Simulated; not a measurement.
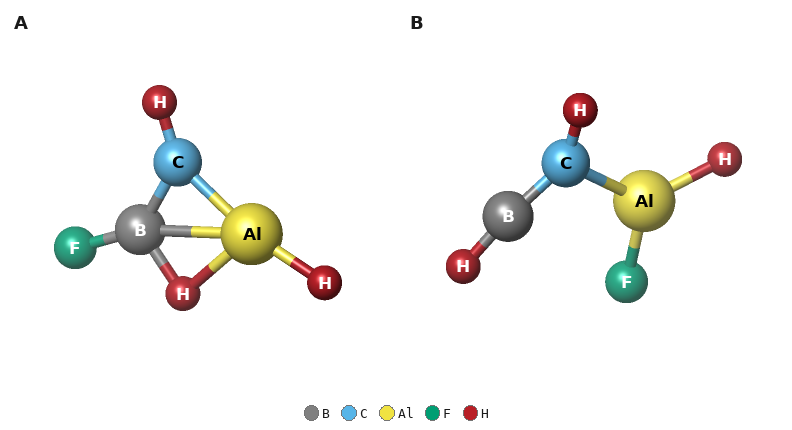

2 stationary structures of one formula. Geometries: PBE0-D4/def2-TZVP. Electronic energies: RHF-CCSD(T) (frozen core)/def2-TZVPP, without zero-point energy. No frequency run is at hand to confirm each as a minimum. Each is one conformer, not always the lowest.

Which structure is the most stable?

Answer. B is lowest (Cs); A lies 13.8 kcal/mol above it (Cs).

Give E(B) − E(A) in kcal/mol at these levels too: r2SCAN-D4/def2-TZVPP; ωB97M-V/def2-TZVPP; B3LYP-D4/def2-TZVPP; RHF-CCSD(T) (frozen core)/def2-TZVPP; PBE-D4/def2-TZVPP; PBE0-D4/def2-TZVPP; PBE0-D4/def2-TZVP.

```tsv
level	E(B) − E(A) (kcal/mol)
r2SCAN-D4/def2-TZVPP	−11.2
ωB97M-V/def2-TZVPP	−13.2
B3LYP-D4/def2-TZVPP	−14.7
RHF-CCSD(T) (frozen core)/def2-TZVPP	−13.8
PBE-D4/def2-TZVPP	−8.4
PBE0-D4/def2-TZVPP	−9.2
PBE0-D4/def2-TZVP	−9.2
```

Cost: 14 timed runs behind this (inputs of 7 atoms) took 1.5 to 25 s of wall time each (median 3.2 s), on 2 threads of Arm Neoverse V2. The hosts were shared, and the program was a development build.
